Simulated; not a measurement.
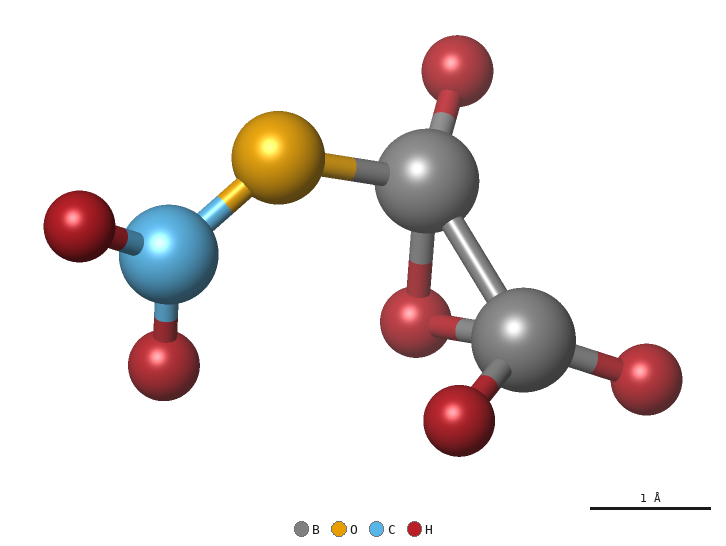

The picture shows a molecular structure as a ball-and-stick model.

Computed geometry: PBE0-D4/def2-TZVP optimisation. No frequency run is at hand to confirm it as a minimum.

> Give the formula.

CH₆B₂O, 10 atoms: 1 carbon, 6 hydrogen, 2 boron and 1 oxygen.

> Give the symmetry (Schoenflies symbol).

C1.

> Count the bonded pairs by element.

5 B–H, 2 C–H, 1 B–O, 1 B–B, 1 C–O. Sticks follow a distance rule.

More results for the same structure follow; atom numbers are the same in all pictures, views and colours differ.

**Charges**

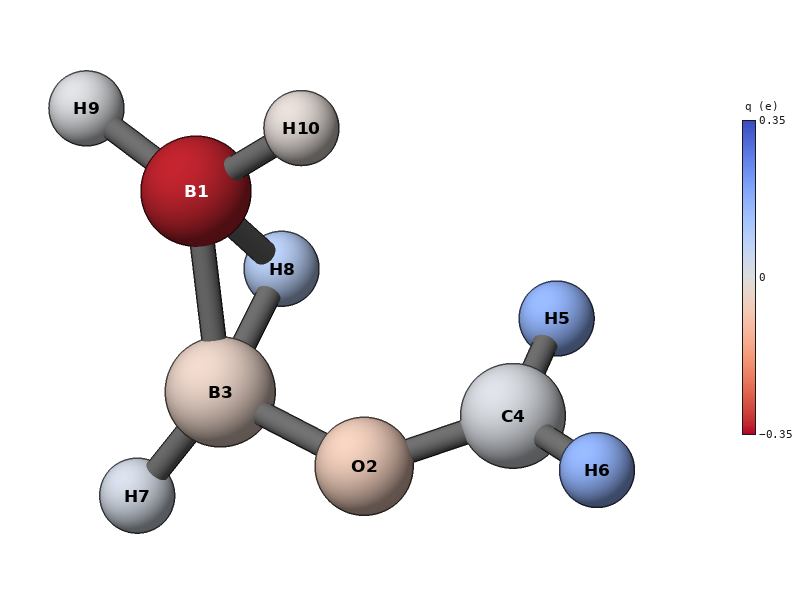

Atoms are coloured by their Mulliken charges. No frequency run is at hand to confirm it as a minimum. Method: RKS PBE0-D4/def2-TZVP.

List the Mulliken charges.

| atom | value (e) |
| --- | --- |
| B1 | −0.33 |
| O2 | −0.06 |
| B3 | −0.04 |
| C4 | 0.01 |
| H5 | 0.16 |
| H6 | 0.16 |
| H7 | 0.02 |
| H8 | 0.08 |
| H9 | 0.01 |
| H10 | −0.02 |

**Electronic properties**

No frequency run is at hand to confirm it as a minimum. Method: RKS PBE0-D4/def2-TZVPP.

Computed properties:

- HOMO energy (Kohn–Sham orbital): −6.59 eV
- LUMO energy (Kohn–Sham orbital): −3.01 eV
- HOMO–LUMO gap: 3.58 eV
- dispersion correction: −12.0 kJ/mol

**Dipole moment**

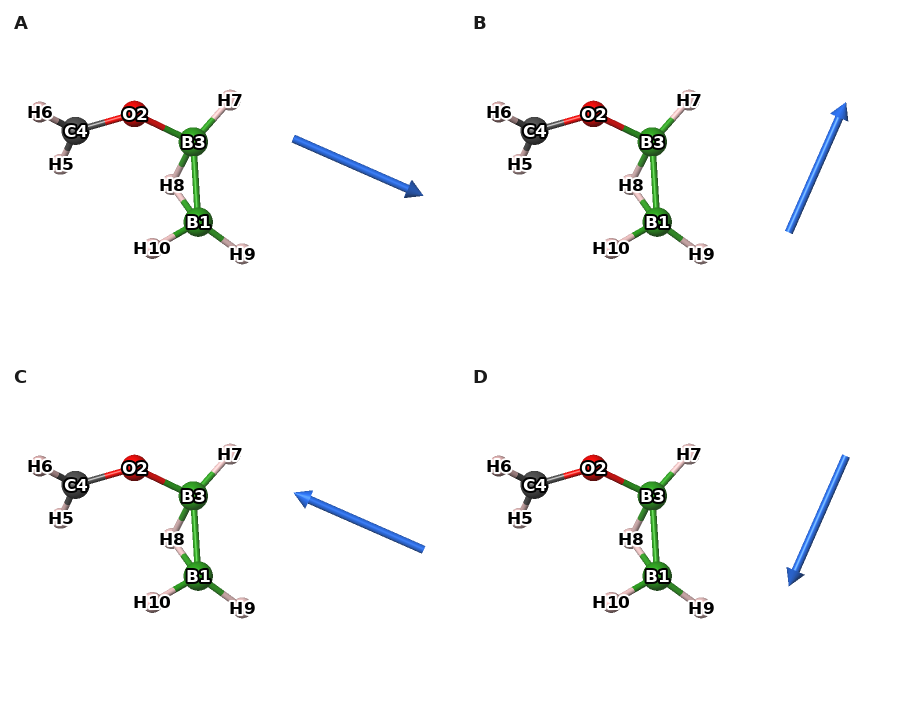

The same molecule four times, each with an arrow. No frequency run is at hand to confirm it as a minimum. Level of theory: RKS PBE0-D4/def2-TZVP.

> Which arrow points along the dipole moment, from the negative to the positive end?

C. The dipole moment is 4.79 D; it points from the side of H9 to the side of H6 (the outermost atoms at the two ends).

Mulliken values depend strongly on the basis set and can even reverse the polarity of a bond.

Wall time of the runs with 10 atoms in the input: PBE0-D4/def2-TZVPP, 2.7 s; PBE0-D4/def2-TZVP, 34 s. They ran on 2 threads of Arm Neoverse V1. Launch command: `dft run in.yaml --threads 2 --pin off --events-out ev --progress --plain --max-ram 4352MiB`. This isn't a like-for-like benchmark. The hosts were shared with other jobs. The program was a development build.
